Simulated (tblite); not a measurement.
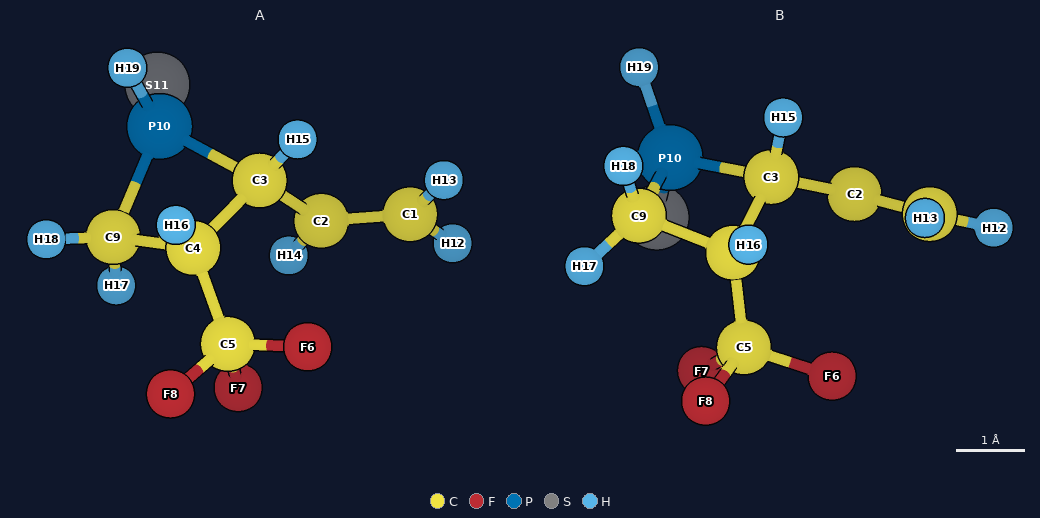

Two geometries of C₆H₈F₃PS, drawn at one scale. One is the start of a relaxation, the other its converged end. A ball-and-stick model, seen at a tilt.

Method: GFN2-xTB geometry optimisation, gas phase (tblite). 

Question: Which of the two is the end point?

Answer: Structure A is the relaxed one. Over 190 geometry steps the energy falls by 53.3 kcal/mol. The atom that moves furthest after the best rigid fit is S11 (1.99 Å). Largest moves by element: S 1.99 Å, H 1.70 Å, F 1.50 Å, C 0.74 Å, P 0.56 Å. Near-neighbour distances that change, for instance: P10–S11 1.717 → 1.922 Å, C3–P10 1.798 → 1.890 Å, C3–C4 1.476 → 1.553 Å, C9–P10 1.803 → 1.864 Å. Among the angles between lasting bonds that change: C3–P10–H19 115.9° → 102.0°, C9–P10–H19 113.0° → 101.8°, P10–C3–H15 108.3° → 117.7°. Among other motions, torsion angles change about C2–C3 by about 55°, C9–P10 by about 50°, C4–C9 by about 50°.
